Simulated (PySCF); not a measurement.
Geometry relaxation of Si2H3OF

- system: Si2H3OF, multiplicity 3
- method: PBE0-D3(BJ)/def2-SVP geometry optimisation, gas phase (PySCF 2.14.0)

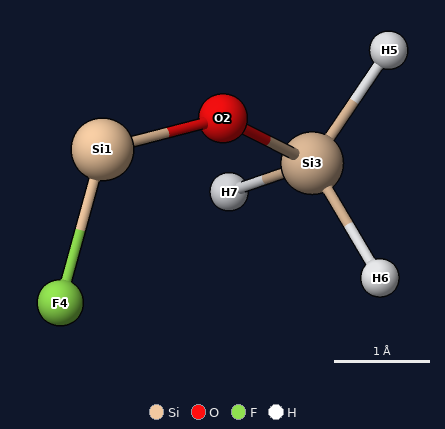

**Figure 1.** The starting structure (ball-and-stick view, seen at a tilt; atoms are numbered from 1 in the order of the input). Bond lengths as drawn: F–Si 1.67 Å, H–Si 1.45 to 1.47 Å and O–Si 1.64 to 1.65 Å.

**Input file**
```
{"job": {"xc": "PBE0", "basis": "def2-SVP", "d3": "d3bj", "grid": 2, "kind": "geom", "shake": 0.01}, "charge": 0, "multiplicity": 3}
Si     1.830900    -0.198823     1.136715
O      0.255486    -0.414393     0.730762
Si    -0.953459    -0.160534    -0.365137
F      2.586492     1.050759     0.317697
H     -1.995030    -0.968713     0.226779
H     -1.196609     1.285297    -0.394646
H     -0.497163    -0.627597    -1.675017
```

The first line tells a small driver script what to run in PySCF; the rest is the geometry in Å.

Machine: 1 CPU thread, shared host.

Command:
```bash
OMP_NUM_THREADS=1 python <driver script> task.json out
```

**The program's output**
```
step   0  E = -755.10176770  max force = 0.019680
step   1  E = -755.10667196  max force = 0.011290
step   2  E = -755.10702083  max force = 0.002822
step   3  E = -755.10716412  max force = 0.002093
step   4  E = -755.10749964  max force = 0.008721
step   5  E = -755.10780168  max force = 0.012581
step   6  E = -755.10834361  max force = 0.010020
step   7  E = -755.10865062  max force = 0.001957
step   8  E = -755.10870449  max force = 0.001389
step   9  E = -755.10873606  max force = 0.002510
step  10  E = -755.10881622  max force = 0.001969
step  11  E = -755.10736341  max force = 0.006824
step  12  E = -755.10861812  max force = 0.003314
step  13  E = -755.10890145  max force = 0.001656
step  14  E = -755.10889809  max force = 0.000427
step  15  E = -755.10893137  max force = 0.000432
step  16  E = -755.10893281  max force = 0.000485
step  17  E = -755.10893464  max force = 0.000423
optimisation converged
```

**Trajectory as extended XYZ (Å, eV, eV/Å), 18 frames, from step=0 to step=17**
```
7
Properties=species:S:1:pos:R:3:forces:R:3 step=0 energy=-20547.36569
Si    1.8309   -0.1988    1.1367    0.4779   0.8568  -0.6613
O     0.2555   -0.4144    0.7308    0.7165  -0.0727   0.5828
Si   -0.9535   -0.1605   -0.3651    0.6450   0.0836   0.2795
F     2.5865    1.0508    0.3177   -0.3939  -0.8052   0.5877
H    -1.9950   -0.9687    0.2268   -1.0120  -0.3074  -0.0547
H    -1.1966    1.2853   -0.3947   -0.3781   0.4298  -0.1342
H    -0.4972   -0.6276   -1.6750   -0.0555  -0.1848  -0.5999
7
Properties=species:S:1:pos:R:3:forces:R:3 step=1 energy=-20547.49914
Si    1.8971   -0.1996    1.1116   -0.1186  -0.5806   0.2604
O     0.3176   -0.4118    0.7147   -0.3151   0.1303  -0.1035
Si   -0.9449   -0.1745   -0.3584    0.2839  -0.0187   0.0843
F     2.6919    1.0713    0.5048    0.2346   0.5028  -0.2439
H    -2.1157   -0.9370    0.1425   -0.0470  -0.0337   0.0337
H    -1.2616    1.2807   -0.4253   -0.0251   0.0053  -0.0018
H    -0.5537   -0.6631   -1.7125   -0.0127  -0.0054  -0.0291
7
Properties=species:S:1:pos:R:3:forces:R:3 step=2 energy=-20547.50863
Si    1.9027   -0.2177    1.1021    0.0427  -0.1451   0.0032
O     0.3169   -0.4165    0.7130   -0.1115   0.1106   0.0209
Si   -0.9391   -0.1741   -0.3584    0.0862  -0.0440   0.0043
F     2.6783    1.0928    0.5127    0.0022   0.0829  -0.0241
H    -2.1151   -0.9278    0.1538   -0.0070  -0.0041  -0.0002
H    -1.2524    1.2821   -0.4320   -0.0076  -0.0034  -0.0008
H    -0.5607   -0.6728   -1.7140   -0.0050   0.0031  -0.0033
7
Properties=species:S:1:pos:R:3:forces:R:3 step=3 energy=-20547.51253
Si    1.9150   -0.2378    1.0765    0.0703   0.0306  -0.1052
O     0.3208   -0.4207    0.7083   -0.0044   0.0894   0.1076
Si   -0.9349   -0.1759   -0.3585   -0.0181  -0.0475  -0.0528
F     2.6563    1.1220    0.5411   -0.0640  -0.0762   0.0548
H    -2.1168   -0.9130    0.1674    0.0093   0.0029  -0.0093
H    -1.2376    1.2818   -0.4449    0.0025  -0.0023   0.0028
H    -0.5722   -0.6905   -1.7128    0.0044   0.0031   0.0021
7
Properties=species:S:1:pos:R:3:forces:R:3 step=4 energy=-20547.52166
Si    1.9628   -0.2890    0.9515    0.0616   0.4484  -0.2086
O     0.3408   -0.4234    0.6825    0.2204  -0.0092   0.2871
Si   -0.9273   -0.1850   -0.3617   -0.2563  -0.0273  -0.1918
F     2.5906    1.2134    0.6886   -0.1057  -0.4351   0.1176
H    -2.1197   -0.8638    0.2222    0.0407   0.0139  -0.0285
H    -1.1950    1.2755   -0.4999    0.0164   0.0031   0.0064
H    -0.6216   -0.7618   -1.7060    0.0229   0.0061   0.0178
7
Properties=species:S:1:pos:R:3:forces:R:3 step=5 energy=-20547.52988
Si    2.0043   -0.3060    0.7978    0.0287   0.6469  -0.0659
O     0.3613   -0.4001    0.6482    0.3185  -0.0952   0.3024
Si   -0.9327   -0.1878   -0.3681   -0.3635  -0.0108  -0.2352
F     2.5811    1.2411    0.8792   -0.0926  -0.5621  -0.0048
H    -2.1164   -0.8270    0.2767    0.0520   0.0120  -0.0330
H    -1.1912    1.2684   -0.5597    0.0234   0.0040   0.0076
H    -0.6757   -0.8226   -1.6968    0.0335   0.0051   0.0289
7
Properties=species:S:1:pos:R:3:forces:R:3 step=6 energy=-20547.54462
Si    2.0393   -0.2386    0.5649    0.0316   0.5153   0.1917
O     0.3854   -0.3196    0.6022    0.2358  -0.1267   0.1530
Si   -0.9574   -0.1901   -0.3735   -0.2690   0.0291  -0.1627
F     2.6495    1.1789    1.1446   -0.0912  -0.4342  -0.1926
H    -2.0978   -0.8292    0.3426    0.0483   0.0073  -0.0150
H    -1.2630    1.2476   -0.6271    0.0191   0.0055   0.0014
H    -0.7254   -0.8831   -1.6765    0.0254   0.0037   0.0243
7
Properties=species:S:1:pos:R:3:forces:R:3 step=7 energy=-20547.55298
Si    2.0257   -0.2488    0.5943   -0.0324   0.0991   0.0032
O     0.3730   -0.3273    0.6231    0.0584  -0.0423   0.1006
Si   -0.9637   -0.1843   -0.3703   -0.0517   0.0100  -0.0838
F     2.6707    1.1693    1.0925    0.0031  -0.0652  -0.0242
H    -2.1072   -0.8359    0.3237    0.0059   0.0003   0.0018
H    -1.2635    1.2568   -0.6121    0.0100  -0.0034   0.0075
H    -0.7045   -0.8639   -1.6739    0.0067   0.0016  -0.0052
7
Properties=species:S:1:pos:R:3:forces:R:3 step=8 energy=-20547.55445
Si    2.0168   -0.2403    0.5825   -0.0193  -0.0588  -0.0447
O     0.3651   -0.3201    0.6346   -0.0328  -0.0220   0.0567
Si   -0.9676   -0.1830   -0.3711    0.0295   0.0102  -0.0306
F     2.6885    1.1533    1.1000    0.0262   0.0714   0.0171
H    -2.1102   -0.8428    0.3151   -0.0043  -0.0031   0.0018
H    -1.2704    1.2574   -0.6104    0.0001   0.0001   0.0016
H    -0.6917   -0.8585   -1.6734    0.0006   0.0021  -0.0019
7
Properties=species:S:1:pos:R:3:forces:R:3 step=9 energy=-20547.55530
Si    2.0008   -0.2536    0.6248    0.0105  -0.1291  -0.0656
O     0.3498   -0.3368    0.6633   -0.0920   0.0016   0.0407
Si   -0.9629   -0.1840   -0.3698    0.0647   0.0040  -0.0036
F     2.6775    1.1696    1.0417    0.0367   0.1255   0.0334
H    -2.1209   -0.8474    0.2863   -0.0078  -0.0051  -0.0018
H    -1.2521    1.2612   -0.5941   -0.0106   0.0019  -0.0036
H    -0.6615   -0.8430   -1.6749   -0.0014   0.0012   0.0006
7
Properties=species:S:1:pos:R:3:forces:R:3 step=10 energy=-20547.55749
Si    1.9822   -0.2593    0.6547    0.0488  -0.1002  -0.0429
O     0.3308   -0.3474    0.7002   -0.1012   0.0188   0.0197
Si   -0.9563   -0.1862   -0.3668    0.0644   0.0045   0.0173
F     2.6635    1.1854    0.9892    0.0019   0.0801   0.0071
H    -2.1295   -0.8588    0.2519   -0.0044  -0.0042   0.0002
H    -1.2415    1.2613   -0.5809   -0.0110   0.0005  -0.0028
H    -0.6186   -0.8290   -1.6710    0.0017   0.0004   0.0014
7
Properties=species:S:1:pos:R:3:forces:R:3 step=11 energy=-20547.51795
Si    1.8311   -0.2632    0.8648    0.3509   0.0533   0.0597
O     0.1790   -0.4064    0.9688   -0.0142   0.1964  -0.2834
Si   -0.8882   -0.1906   -0.3277   -0.0987  -0.0179   0.1457
F     2.4884    1.2054    0.5266   -0.2148  -0.2009   0.1025
H    -2.1277   -0.9496   -0.0106   -0.0112  -0.0013  -0.0032
H    -1.1896    1.2635   -0.4593   -0.0190  -0.0148  -0.0211
H    -0.2625   -0.6932   -1.5853    0.0069  -0.0149  -0.0001
7
Properties=species:S:1:pos:R:3:forces:R:3 step=12 energy=-20547.55209
Si    1.9077   -0.2721    0.7541    0.1704   0.0393   0.0277
O     0.2548   -0.3787    0.8449   -0.0463   0.0807  -0.1060
Si   -0.9242   -0.1915   -0.3458   -0.0135  -0.0036   0.0652
F     2.5831    1.2211    0.7570   -0.0955  -0.0998   0.0194
H    -2.1424   -0.9052    0.1223   -0.0045  -0.0025   0.0015
H    -1.2100    1.2611   -0.5221   -0.0143  -0.0081  -0.0068
H    -0.4384   -0.7689   -1.6331    0.0036  -0.0060  -0.0010
7
Properties=species:S:1:pos:R:3:forces:R:3 step=13 energy=-20547.55980
Si    1.9483   -0.2691    0.7134    0.0556   0.0414   0.0028
O     0.2940   -0.3634    0.7737   -0.0200   0.0405  -0.0228
Si   -0.9385   -0.1904   -0.3574    0.0045  -0.0054   0.0219
F     2.6168    1.2164    0.8725   -0.0516  -0.0852   0.0047
H    -2.1373   -0.8849    0.1851    0.0070   0.0040  -0.0025
H    -1.2274    1.2589   -0.5552   -0.0019   0.0010  -0.0013
H    -0.5253   -0.8016   -1.6548    0.0064   0.0037  -0.0027
7
Properties=species:S:1:pos:R:3:forces:R:3 step=14 energy=-20547.55971
Si    1.9623   -0.2705    0.6608   -0.0101   0.0046   0.0152
O     0.3075   -0.3418    0.7450    0.0219  -0.0048   0.0100
Si   -0.9463   -0.1837   -0.3610   -0.0130  -0.0041  -0.0077
F     2.6396    1.1878    0.9496    0.0083   0.0018  -0.0156
H    -2.1312   -0.8731    0.2161   -0.0063  -0.0002  -0.0030
H    -1.2439    1.2615   -0.5765    0.0027  -0.0010   0.0045
H    -0.5573   -0.8142   -1.6568   -0.0036   0.0037  -0.0034
7
Properties=species:S:1:pos:R:3:forces:R:3 step=15 energy=-20547.56062
Si    1.9551   -0.2754    0.6938    0.0097  -0.0143   0.0004
O     0.3001   -0.3522    0.7573   -0.0109   0.0222  -0.0078
Si   -0.9432   -0.1846   -0.3610    0.0087  -0.0049   0.0106
F     2.6325    1.1952    0.9141   -0.0125  -0.0126  -0.0044
H    -2.1357   -0.8760    0.1980    0.0005   0.0020  -0.0015
H    -1.2351    1.2631   -0.5661    0.0011   0.0028   0.0029
H    -0.5432   -0.8041   -1.6589    0.0034   0.0049  -0.0002
7
Properties=species:S:1:pos:R:3:forces:R:3 step=16 energy=-20547.56066
Si    1.9491   -0.2836    0.7062    0.0149  -0.0089   0.0018
O     0.2937   -0.3540    0.7666   -0.0114   0.0249  -0.0131
Si   -0.9416   -0.1820   -0.3604    0.0068  -0.0036   0.0112
F     2.6307    1.1894    0.8969   -0.0154  -0.0208   0.0018
H    -2.1386   -0.8753    0.1866    0.0016   0.0022  -0.0021
H    -1.2313    1.2668   -0.5609    0.0001   0.0022   0.0021
H    -0.5313   -0.7954   -1.6578    0.0035   0.0040  -0.0017
7
Properties=species:S:1:pos:R:3:forces:R:3 step=17 energy=-20547.56071
Si    1.9452   -0.2954    0.7149    0.0085  -0.0152   0.0009
O     0.2893   -0.3537    0.7695   -0.0096   0.0217  -0.0104
Si   -0.9413   -0.1769   -0.3614    0.0052  -0.0030   0.0068
F     2.6335    1.1757    0.8928   -0.0068  -0.0100   0.0057
H    -2.1415   -0.8700    0.1789    0.0008   0.0012  -0.0029
H    -1.2280    1.2730   -0.5585   -0.0005   0.0018   0.0019
H    -0.5265   -0.7868   -1.6591    0.0025   0.0033  -0.0020
```

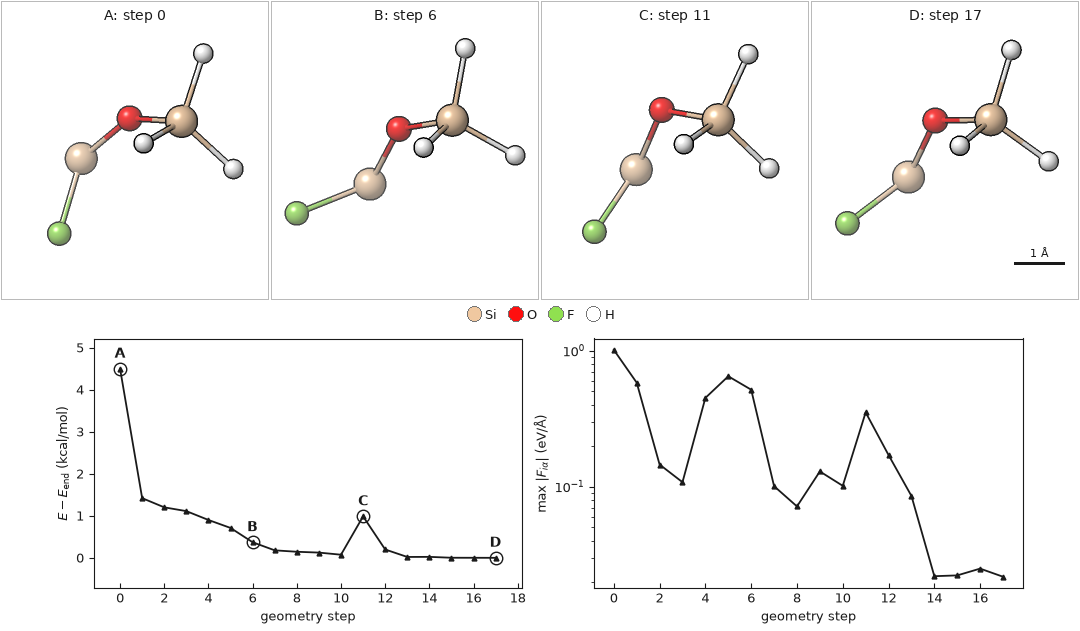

**Figure 2.** Frames of the relaxation (ball-and-stick view, seen at a tilt) above the curves, on which the letters mark them (steps are counted from 0).

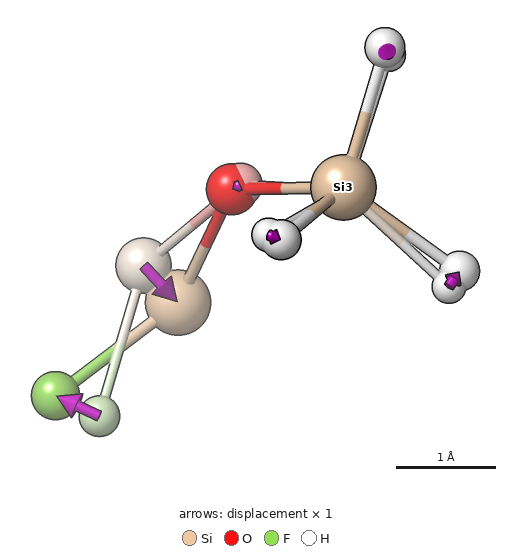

**Figure 3.** Start (faint) and end (solid) with the displacements as pink arrows, at true length (ball-and-stick view, seen at a tilt). The two geometries are laid on each other by the best rigid fit. The largest move after the best rigid fit is that of Si1, 0.51 Å. By element the largest moves are Si 0.51 Å, F 0.49 Å, H 0.20 Å, O 0.10 Å. Among the contacts that change: Si3–H5 1.445 → 1.488 Å, Si1–F4 1.674 → 1.634 Å, O2–Si3 1.651 → 1.681 Å, Si3–H7 1.464 → 1.493 Å. Among the angles that change: Si1–O2–Si3 147.9° → 134.9°, O2–Si3–H5 99.8° → 107.3°, H5–Si3–H6 116.1° → 110.2°. Over 17 geometry steps the energy falls by 4.50 kcal/mol. The largest force component goes from 1 to 0.022 eV/Å. (Atoms are counted from 1 in the order of the input.)

**Results in brief**

- outcome: converged
- total energy: −755.108935 hartree
- ⟨S²⟩: 2.002
- dipole moment: 1.71 D
- point group: C1
- wall time: 1.9 min
- peak memory: 0.41 GiB

Hardware used: one thread of Arm Neoverse N1. The machine was shared with other jobs.
